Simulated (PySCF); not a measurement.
C₅H₁₀InNO (InEt2(NCO))

```json
{"atom": "In", "x (Å)": "0.1954", "y (Å)": "0.4201", "z (Å)": "-0.0019"}
{"atom": "C", "x (Å)": "2.2266", "y (Å)": "0.0968", "z (Å)": "0.6653"}
{"atom": "C", "x (Å)": "2.5735", "y (Å)": "-1.3715", "z (Å)": "0.8639"}
{"atom": "H", "x (Å)": "2.3452", "y (Å)": "0.6721", "z (Å)": "1.5989"}
{"atom": "H", "x (Å)": "2.8912", "y (Å)": "0.5779", "z (Å)": "-0.0711"}
{"atom": "H", "x (Å)": "3.6107", "y (Å)": "-1.4941", "z (Å)": "1.2190"}
{"atom": "H", "x (Å)": "1.9141", "y (Å)": "-1.8553", "z (Å)": "1.6003"}
{"atom": "H", "x (Å)": "2.4771", "y (Å)": "-1.9479", "z (Å)": "-0.0690"}
{"atom": "C", "x (Å)": "-1.1774", "y (Å)": "1.9523", "z (Å)": "-0.6620"}
{"atom": "C", "x (Å)": "-2.5994", "y (Å)": "1.4465", "z (Å)": "-0.8592"}
{"atom": "H", "x (Å)": "-0.7607", "y (Å)": "2.3659", "z (Å)": "-1.5959"}
{"atom": "H", "x (Å)": "-1.1328", "y (Å)": "2.7706", "z (Å)": "0.0754"}
{"atom": "H", "x (Å)": "-3.2651", "y (Å)": "2.2506", "z (Å)": "-1.2161"}
{"atom": "H", "x (Å)": "-2.6473", "y (Å)": "0.6278", "z (Å)": "-1.5929"}
{"atom": "H", "x (Å)": "-3.0306", "y (Å)": "1.0543", "z (Å)": "0.0745"}
{"atom": "N", "x (Å)": "-0.8103", "y (Å)": "-1.4002", "z (Å)": "-0.0121"}
{"atom": "C", "x (Å)": "-1.2233", "y (Å)": "-2.5247", "z (Å)": "0.0178"}
{"atom": "O", "x (Å)": "-1.6436", "y (Å)": "-3.6242", "z (Å)": "0.0427"}
```

Geometry: PBE0-D3(BJ)/def2-SVP; core potentials replace the inner electrons of In.

Theory: CAM-B3LYP/def2-SVPD, SCF density, gas phase, scalar-relativistic core potentials on the heavy atoms in PySCF.

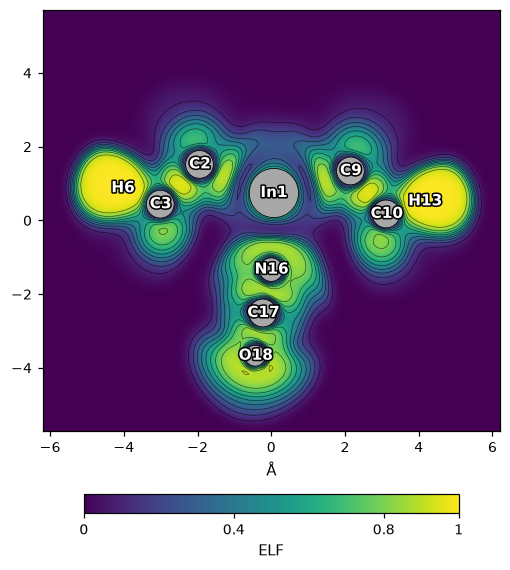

Figure 1. Electron localisation function on the plane of atoms C2, In1 and N16. Grey discs cover the atomic cores.

Q: Describe what can be read from this map.

A:
- The section cuts through In, C, H, N and O sites.
- C–O (1.18 Å): the ELF peaks at about 0.85 between the atoms: a short, multiple covalent bond.
- C–N (1.20 Å): the ELF peaks at about 0.85 between the atoms; a short, multiple covalent bond.
- C–C (1.52 Å): the ELF peaks at about 0.95 between the atoms, as expected for localised, covalent bonding.
- In–N (2.08 Å): the ELF peaks at about 0.90 in the valence shell of N, 0.6 Å from its nucleus, and drops to about 0.10 between the two atoms.
- C–In (2.16 Å): the ELF peaks at about 0.90 in the valence shell of C, 0.7 Å from its nucleus, and drops to about 0.20 between the two atoms.
- The ELF also peaks beside O18, away from the bonds: lone-pair regions.

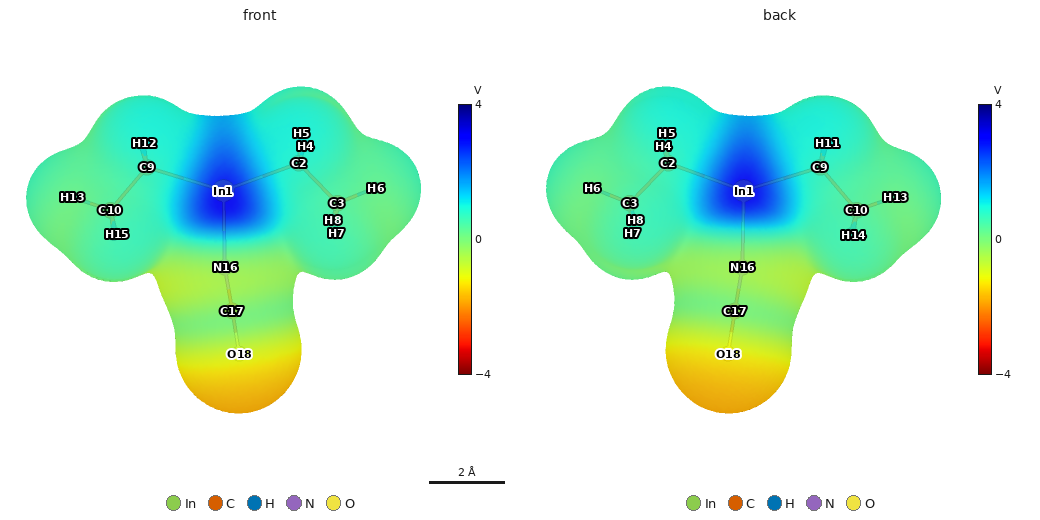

Figure 2. The electrostatic potential painted on the density surface at 0.002 e/bohr³, seen from the front and from behind; red is negative and blue positive.

Q: Where is the surface potential most negative and most positive?

A: The most negative region (about −1.8 V) lies over O18, the most positive (about +2.9 V) over In1. O18 is a likely acceptor of a hydrogen bond.

Q: How polar is the molecule by this calculation?

A: Its dipole moment is 5.53 D.

Time and hardware: the TDDFT CAM-B3LYP/def2-SVPD run behind this (18 atoms in its input) took 3.5 min on one thread of AMD EPYC, with a peak memory of 1.5 GiB. The host was shared, so the time is rough.
